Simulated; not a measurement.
Single-point calculation of Mg$_{2}$AlGaC$_{6}$N$_{6}$

System: Mg$_{2}$AlGaC$_{6}$N$_{6}$ (C2/m, 16 atoms in the cell).
Method: DFT PBE, scalar-relativistic, plane waves, PAW, no spin polarisation.

The structure was made by a generator, so it may or may not be a known phase. Figures and captions count atoms from 1; the log counts them from 0 in places.

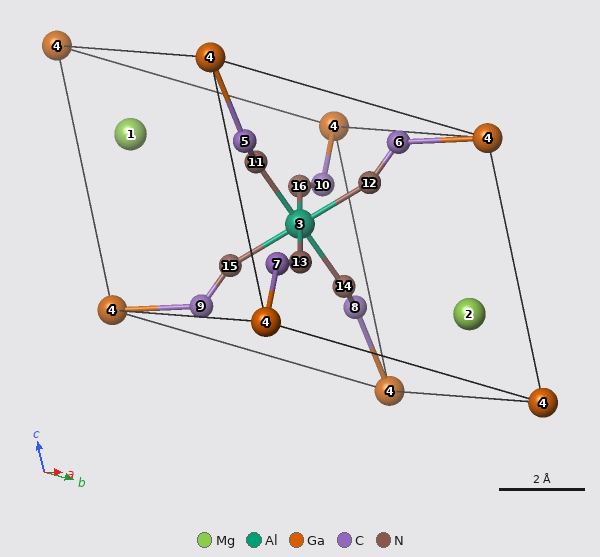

The input geometry (ball-and-stick view of the cell of the calculation, seen at an oblique angle; atoms are numbered from 1 in the order of the input). An atom can appear more than once, as a periodic image. Near neighbours in the periodic cell (some may lie outside the picture): Mg has 3 C at 2.26 to 2.27 Å; Al has 6 N at 1.98 to 2.01 Å; Ga has 6 C at 2.27 to 2.34 Å; C has 1 Ga at 2.27 to 2.34 Å, 1 Mg at 2.26 to 2.27 Å and 1 N at 1.18 to 1.19 Å; N has 1 Al at 1.98 to 2.01 Å and 1 C at 1.18 to 1.19 Å.

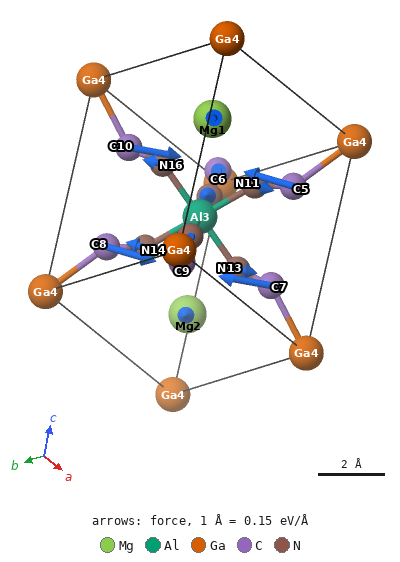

Forces on the atoms as blue arrows (ball-and-stick view of the cell of the calculation, seen at an oblique angle; atoms are numbered from 1 in the order of the input). The largest act on C5, C7, C8, C10 (0.25 eV/Å); N12, N15 (0.19 eV/Å); Mg1, Mg2 (0.15 eV/Å); N11, N13, N14, N16 (0.10 eV/Å), among others. The geometry is not a stationary point of this energy.

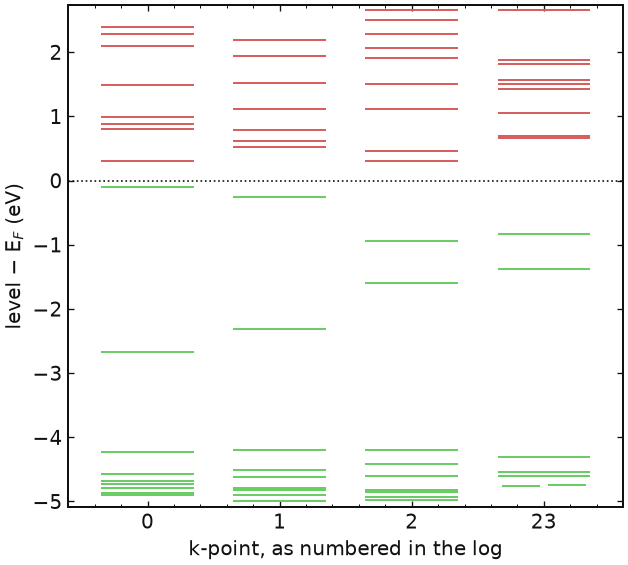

Kohn–Sham levels near the Fermi level (dotted) at the few k-points that the log prints; levels within 0.02 eV of each other stand side by side. The system is metallic on the full mesh.

The input and output of the run follow.

Input
```yaml
crystal:
  lattice:
    - [5.6930344365, -4.1283793384, 0.0]
    - [5.6930344365, 4.1283793384, 0.0]
    - [-3.1416219339, 0.0, 5.9159644882]
  atoms:
    - { symbol: Mg, position: [0.1337766531, 0.1337766531, 0.7118260308] }
    - { symbol: Mg, position: [0.8662233469, 0.8662233469, 0.2881739692] }
    - { symbol: Al, position: [0.5, 0.5, 0.5] }
    - { symbol: Ga, position: [0.0, 0.0, 0.0] }
    - { symbol: C, position: [0.8069767926, 0.176348277, 0.7289587984] }
    - { symbol: C, position: [0.7815571288, 0.7815571288, 0.9084289452] }
    - { symbol: C, position: [0.823651723, 0.1930232074, 0.2710412016] }
    - { symbol: C, position: [0.1930232074, 0.823651723, 0.2710412016] }
    - { symbol: C, position: [0.2184428712, 0.2184428712, 0.0915710548] }
    - { symbol: C, position: [0.176348277, 0.8069767926, 0.7289587984] }
    - { symbol: "N", position: [0.6480527695, 0.295185944, 0.6793134196] }
    - { symbol: "N", position: [0.6907265903, 0.6907265903, 0.7234637959] }
    - { symbol: "N", position: [0.704814056, 0.3519472305, 0.3206865804] }
    - { symbol: "N", position: [0.3519472305, 0.704814056, 0.3206865804] }
    - { symbol: "N", position: [0.3092734097, 0.3092734097, 0.2765362041] }
    - { symbol: "N", position: [0.295185944, 0.6480527695, 0.6793134196] }
basis:
  ecutwfc: 420
kpoints:
  mp_grid: { grid: [4, 4, 4] }
hamiltonian:
  xc: pbe
scf:
  occupations: { method: gaussian, width: 0.1 }
  lower_state_search: "off"
output:
  forces: true
  stress: true
  eigenvalues: true
```

Command:
```bash
dft run input.yaml --threads 1 --pin off --max-ram 2560MiB --backend cpu --events-out ev --progress --plain --runs-dir out
```

Log
```
Engine: dft, x86_64-unknown-linux-gnu
Pseudopotentials: kind: paw
Pseudopotential: Mg, paw, valence charge 10, recommended cutoff 420 eV (normal), Mg.paw
Pseudopotential: Al, paw, valence charge 3, recommended cutoff 420 eV (normal), Al.paw
Pseudopotential: Ga, paw, valence charge 13, recommended cutoff 420 eV (normal), Ga.paw
Pseudopotential: C, paw, valence charge 4, recommended cutoff 420 eV (normal), C.paw
Pseudopotential: N, paw, valence charge 5, recommended cutoff 420 eV (normal), N.paw
Functional definition: PBE
  parameter kappa = 0.804
  parameter beta = 0.06672455060314922
  exchange = pbe_x(kappa = kappa, mu = beta*pi^2/3)
  correlation = pbe_c(beta = beta)
Crystal: 16 atoms, lattice volume = 278.086 Å³
Basis set: ecut = 420 eV, 5411 PW (Γ), exchange–correlation on 96×96×90 points (8 copies of the dense FFT grid, shifted against one another)
Bands: 61, of which v1, the nominal top of the filled ones, is band 45 counted from 1 (44 counted from 0)
Symmetry: 4 space group operations
Space group: C2/m (ITA 12), of the structure as read, at distance tolerance 6.5e-5 Å
k-points: 24 of 64
Non-local potential: Mg, projectors of the file, l = 0: 3, l = 1: 2, l = 2: 1
Non-local potential: Al, projectors of the file, l = 0: 2, l = 1: 2, l = 2: 1
Non-local potential: Ga, projectors of the file, l = 0: 2, l = 1: 2, l = 2: 3, l = 3: 1
Non-local potential: C, projectors of the file, l = 0: 2, l = 1: 2, l = 2: 1
Non-local potential: N, projectors of the file, l = 0: 2, l = 1: 2, l = 2: 1
PAW form: soft (Blöchl's): semilocal exchange-correlation on the pseudo side does not see the compensation charge
PAW one-centre angular grid: Mg, 110 points (default); XC on 64 Gauss nodes
PAW one-centre angular grid: Al, 110 points (default); XC on 64 Gauss nodes
PAW one-centre angular grid: Ga, 590 points (default); XC on 64 Gauss nodes
PAW one-centre angular grid: C, 110 points (default); XC on 64 Gauss nodes
PAW one-centre angular grid: N, 110 points (default); XC on 64 Gauss nodes
Initial density: superposition of atomic densities (neutral atoms: chi_scale 0, normalization atom), corrected by the library's trained network
Initial wavefunctions: pseudopotential atomic-orbital guess
Functional: x = pbe(κ = 0.804, μ = 0.2195149727645171), c = pbe(β = 0.06672455060314922)
SCF iter   1: F=—  HF=-11973.039651 eV  |F-HF|=—  |Δ(HF+E_count)|=         —  Δρ=6.60e-3  dr2=1.69e-1  ethr=1.77e-3  ⟨swp⟩=7.8  Hψ=6923  notcnv=0  defer=13
preconditioner: auto → Resta (q_TF=auto, 2.261 Å⁻¹)  ε∞=3.4  [insulator: Δε(μ)=0.266 eV  Ē_g=12.252 eV  σ=0.100 eV  W_gap=0.73  n_scr=56 (ndim 8)  ℏωp=19.2 eV  f_vac=0.211  D(μ)=1.48/eV (n_scr^D=0)  ε∞_Penn≈3.4]
SCF iter   2: F=—  HF=-11973.034283 eV  |F-HF|=—  |Δ(HF+E_count)|=   5.37e-3  Δρ=3.79e-3  dr2=5.54e-2  ethr=1.88e-4  ⟨swp⟩=3.0  Hψ=2725  notcnv=0  defer=85
preconditioner: auto → LDOS  [insulator: Δε(μ)=0.268 eV  Ē_g=12.239 eV  σ=0.100 eV  W_gap=0.76  n_scr=56 (ndim 8)  ℏωp=19.2 eV  f_vac=0.209  D(μ)=1.49/eV (n_scr^D=4)  ε∞_Penn≈3.4  β→1.0]
SCF iter   3: F=—  HF=-11973.035935 eV  |F-HF|=—  |Δ(HF+E_count)|=   1.65e-3  Δρ=2.17e-3  dr2=2.22e-2  ethr=6.16e-5  ⟨swp⟩=2.0  Hψ=2303  notcnv=0  defer=30
automatic band count: iteration 3 solves 56 bands in place of 61: the levels show a gap, and the empty bands left out lie too high to hold charge; the band table lists the bands solved (type scf.n_extra_bands for more)
SCF iter   4: F=—  HF=-11973.034077 eV  |F-HF|=—  |Δ(HF+E_count)|=   1.86e-3  Δρ=6.88e-4  dr2=2.21e-3  ethr=2.47e-5  ⟨swp⟩=2.0  Hψ=1953  notcnv=0  defer=30
SCF iter   5: F=—  HF=-11973.033662 eV  |F-HF|=—  |Δ(HF+E_count)|=   4.15e-4  Δρ=2.43e-4  dr2=2.27e-4  ethr=2.45e-6  ⟨swp⟩=2.0  Hψ=2125  notcnv=0  defer=30
SCF iter   6: F=—  HF=-11973.033699 eV  |F-HF|=—  |Δ(HF+E_count)|=   3.71e-5  Δρ=1.23e-4  dr2=4.87e-5  ethr=2.53e-7  ⟨swp⟩=2.0  Hψ=2139  notcnv=0  defer=30
SCF iter   7: F=—  HF=-11973.033593 eV  |F-HF|=—  |Δ(HF+E_count)|=   1.06e-4  Δρ=2.40e-5  dr2=1.58e-6  ethr=5.41e-8  ⟨swp⟩=2.0  Hψ=2199  notcnv=0  defer=70
SCF iter   8: F=—  HF=-11973.033597 eV  |F-HF|=—  |Δ(HF+E_count)|=   3.48e-6  Δρ=1.01e-5  dr2=3.51e-7  ethr=1.76e-9  ⟨swp⟩=2.0  Hψ=2020  notcnv=0  defer=70
SCF iter   9: F=-11973.033597 eV  HF=-11973.033597 eV  |F-HF|=4.05e-8  |Δ(HF+E_count)|=   5.46e-7  Δρ=3.31e-6  dr2=3.49e-8  ethr=1.11e-10  ⟨swp⟩=10.1  Hψ=5959  notcnv=0
SCF 1 converged in 9 iterations: F = -11973.033597 eV  dr2 = 3.49e-8
  greatest PAW one-centre occupation: 1.000 electrons in one spin orbital (limit 2), on the Mg atom at site 1 (counted from 0), in its partial waves of l = 0
SCF converged after 9 iterations
Free energy (F): -11973.033597 eV
Harris-Foulkes:  -11973.033597 eV  (|F-HF|=4.05e-8)
Internal energy: -11973.025932 eV  (E = F + TS)
E sigma→0 (E₀):  -11973.029765 eV
Entropy (-TS):   -0.007666 eV (-0.479 meV/atom)
Fermi energy:    3.749724 eV
--- Per-component energies (eV) ---
  E_band       = -1197.444071
  E_kinetic    = 1578.019545
  E_local      = -9858.767689  (includes V_loc(G=0)·N_el)
  E_nonlocal   = 1077.998046
  E_hartree    = 3791.689554
  E_xc         = -797.154015
  E_vxc        = -950.970028  (∫ρ·V_xc dr)
  E_paw        = -4400.589755  (= ΣΔE_a)
  E_vpaw       = -627.102821  (= ΣTr[D̂ρ^β])
  E_aug_tail   = 0.000501  (compensation charges beyond the density's cutoff)
  E_ewald      = -3364.222118
  E_smearing   = -0.007666  (= −TS)
  E_closure    = -0.000000  (closes the sum)
  Σ components = -11973.033597   (vs F -11973.033597, Δ=0.00e0)
--- Forces (eV/Å), atoms counted from 1 ---
  atom   1  Mg     0.13000772     0.00000000     0.06639582
  atom   2  Mg    -0.13000772    -0.00000000    -0.06639582
  atom   3  Al     0.00000000     0.00000000     0.00000000
  atom   4  Ga     0.00000000     0.00000000     0.00000000
  atom   5  C      0.04362385     0.24520195     0.03250119
  atom   6  C      0.08459958    -0.00000000     0.03456442
  atom   7  C     -0.04362385     0.24520195    -0.03250119
  atom   8  C     -0.04362385    -0.24520195    -0.03250119
  atom   9  C     -0.08459958     0.00000000    -0.03456442
  atom  10  C      0.04362385    -0.24520195     0.03250119
  atom  11  N     -0.00962835    -0.09598184    -0.00840868
  atom  12  N     -0.17450110     0.00000000    -0.06885159
  atom  13  N      0.00962835    -0.09598184     0.00840868
  atom  14  N      0.00962835     0.09598184     0.00840868
  atom  15  N      0.17450110    -0.00000000     0.06885159
  atom  16  N     -0.00962835     0.09598184    -0.00840868
  max |Σ_I F_I| component: 5.90e-17 eV/Å
--- Stress (GPa, compression-positive) ---
        0.062709      -0.000000       0.138298
       -0.000000      -0.093323       0.000000
        0.138295       0.000000      -0.127923
  P = ⅓ Tr σ = -0.0528 GPa (-0.528 kbar)
--- Band table (eV; the first three rows and the last of 24) ---
  k-point 0: bands = ["-73.0303", "-73.0294", "-39.8009", "-39.8006", "-39.8005", "-39.7995", "-39.7724", "-39.7596", "-15.8356", "-15.5445", "-15.4995", "-15.3436", "-15.2881", "-15.2427", "-11.8355", "-11.8201", "-11.7594", "-11.7581", "-11.7575", "-7.7244", "-5.8623", "-5.4555", "-5.2635", "-5.0597", "-4.1692", "-3.9335", "-3.5089", "-3.1818", "-2.7300", "-2.6654", "-2.4685", "-2.0998", "-1.9014", "-1.7238", "-1.4980", "-1.4291", "-1.1518", "-1.1159", "-1.0364", "-0.9726", "-0.9278", "-0.8229", "-0.4789", "1.0707", "3.6555", "4.0569", "4.5527", "4.6286", "4.7349", "5.2381", "5.8488", "6.0313", "6.1424", "6.8733", "7.2568", "7.5728"]
  k-point 1: bands = ["-73.0303", "-73.0294", "-39.8009", "-39.8006", "-39.8005", "-39.7995", "-39.7724", "-39.7596", "-15.8129", "-15.5361", "-15.5158", "-15.3502", "-15.2926", "-15.2523", "-11.8360", "-11.8212", "-11.7594", "-11.7581", "-11.7572", "-7.5419", "-6.1823", "-5.7487", "-4.9518", "-4.8136", "-4.4871", "-4.0544", "-3.1711", "-2.8871", "-2.7970", "-2.6402", "-2.5036", "-2.2556", "-1.8628", "-1.7397", "-1.6417", "-1.4128", "-1.2415", "-1.1424", "-1.0706", "-1.0382", "-0.8758", "-0.7538", "-0.4559", "1.4342", "3.4861", "4.2697", "4.3666", "4.5318", "4.8717", "5.2762", "5.6965", "5.9377", "6.4798", "6.6960", "6.9630", "7.2027"]
  k-point 2: bands = ["-73.0303", "-73.0294", "-39.8009", "-39.8005", "-39.8005", "-39.7995", "-39.7724", "-39.7596", "-15.7859", "-15.5375", "-15.5271", "-15.3559", "-15.2969", "-15.2625", "-11.8365", "-11.8223", "-11.7593", "-11.7581", "-11.7570", "-7.1845", "-6.7601", "-5.4871", "-5.2637", "-4.7978", "-4.2275", "-4.0814", "-3.2708", "-2.7990", "-2.6621", "-2.5391", "-2.3584", "-2.3582", "-1.8632", "-1.8239", "-1.6971", "-1.6226", "-1.2297", "-1.1775", "-1.1104", "-1.0666", "-0.8487", "-0.6728", "-0.4520", "2.1498", "2.8055", "4.0471", "4.2136", "4.8683", "5.2474", "5.6548", "5.8219", "6.0354", "6.2512", "6.4102", "6.5307", "6.5428"]
  k-point 23: bands = ["-73.0303", "-73.0294", "-39.8009", "-39.8005", "-39.8005", "-39.7995", "-39.7724", "-39.7596", "-15.7848", "-15.5299", "-15.4993", "-15.3577", "-15.3356", "-15.2605", "-11.8376", "-11.8222", "-11.7593", "-11.7581", "-11.7570", "-7.3282", "-6.7618", "-5.0598", "-4.8023", "-4.7015", "-4.3571", "-4.3304", "-4.2563", "-2.6386", "-2.4987", "-2.4760", "-2.1648", "-2.1521", "-1.9157", "-1.8811", "-1.6047", "-1.5012", "-1.4625", "-1.4368", "-1.0052", "-0.9930", "-0.8582", "-0.7842", "-0.5540", "2.3762", "2.9123", "4.4175", "4.4460", "4.7960", "5.1785", "5.2539", "5.3146", "5.5605", "5.6260", "6.4146", "6.6477", "7.3600"]
```

Summary

```tsv
quantity	value
outcome	converged
space group (tolerance 0.01 Å)	C2/m (12)
electrons treated	90
free energy	−11973.0336 eV
Fermi energy	3.750 eV
gap on the k-point mesh	none (metallic)
pressure	−0.05 GPa
largest force (length of the vector)	0.251 eV/Å
hardware	1 thread of AMD EPYC (Zen 5), 16 GiB of memory available, shared host
wall time	9.7 s
peak memory	0.71 GiB
```
